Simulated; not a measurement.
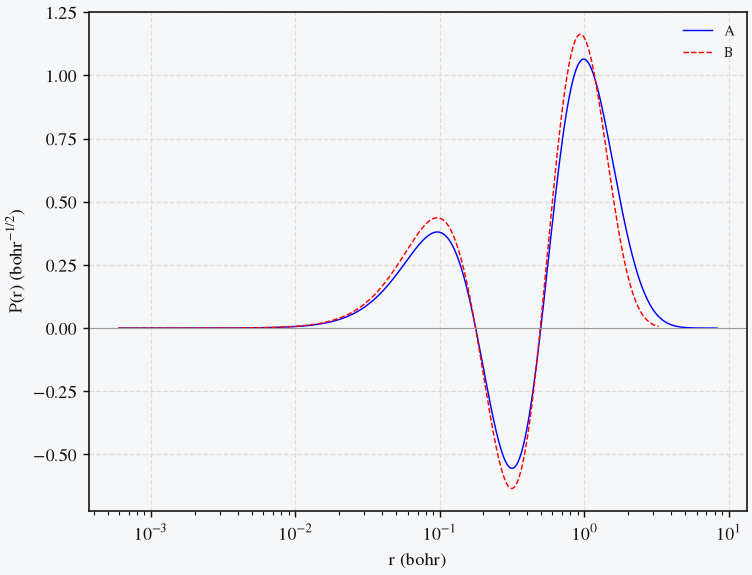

Two charge states of polonium were computed: Po¹¹⁺ in [Kr] 4d10 4f14 5s1 5p6 5d6 (high spin); Po⁺ in [Xe] 4f14 5d9 6s2 6p4 (high spin). Computed with the in-house radial solver: scalar-relativistic Kohn-Sham, BLYP, spin-polarised, spherical densities, finite nucleus.

The plot shows P(r) = r R(r) of the 5d up orbital in both runs (large components where relativistic).

### Which curve belongs to which run?

A is Po⁺ in [Xe] 4f14 5d9 6s2 6p4 (high spin) (⟨r⟩ = 1.15 bohr, eigenvalue −46.7 eV); B is Po¹¹⁺ in [Kr] 4d10 4f14 5s1 5p6 5d6 (high spin) (⟨r⟩ = 1.02 bohr, eigenvalue −204.9 eV). Fewer electrons screen less, so the orbital shrinks.

Of two timed runs behind this, the shorter took 0.35 s of wall time and the longer 0.38 s, on one thread (processor not recorded).
